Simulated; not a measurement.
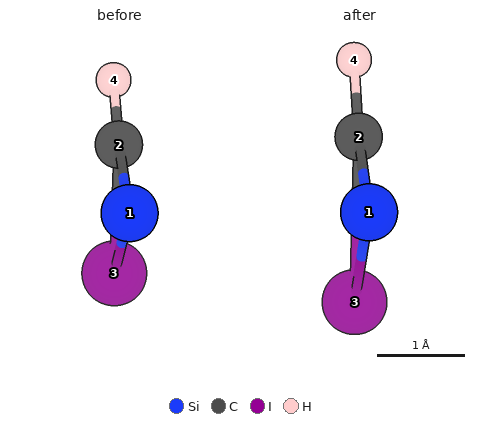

The structure of CHISi before (left) and after (right) a relaxation, at one scale.

A ball-and-stick model, seen from a free direction.

Theory: RKS PBE-D4/def2-SVP.

Input file:
```yaml
crystal:
  periodic: [false, false, false]
  atoms:
    - {symbol: Si, position_ang: [0.644009, 1.568599, 0.196336]}
    - {symbol: C, position_ang: [-0.008276, 0.001615, -0.385786]}
    - {symbol: I, position_ang: [-0.304667, -0.816732, 1.222442]}
    - {symbol: H, position_ang: [-0.331066, -0.753482, -1.032992]}
basis:
  gaussian: {orbitals: def2-SVP}
hamiltonian: {xc: pbe, dispersion: d4}
relax: {f_tol: 0.03, max_steps: 250}
```

Command:
```bash
dft run in.yaml --threads 2 --pin off --events-out ev --progress --plain --max-ram 4352MiB
```

Summarise the run.

Answer. The energy falls by 158.7 kJ/mol in 6 geometry steps. Largest force component: 9.1 eV/Å at the start, 0.013 eV/Å at the end. I3 moves most after the best rigid fit: 0.33 Å. Largest moves by element: I 0.33 Å, H 0.26 Å, Si 0.09 Å, C 0.09 Å. Near-neighbour distances that change, for instance: I3–H4 2.256 → 2.836 Å, C2–I3 1.829 → 2.211 Å, Si1–C2 1.794 → 1.732 Å, C2–H4 1.046 → 1.099 Å. Bond angles that change, for instance: I3–C2–H4 99.9° → 113.6°, C2–Si1–I3 40.7° → 51.8°, Si1–C2–I3 99.5° → 90.1°. The run took 6.5 s on 2 threads of Arm Neoverse V2, on a shared host.
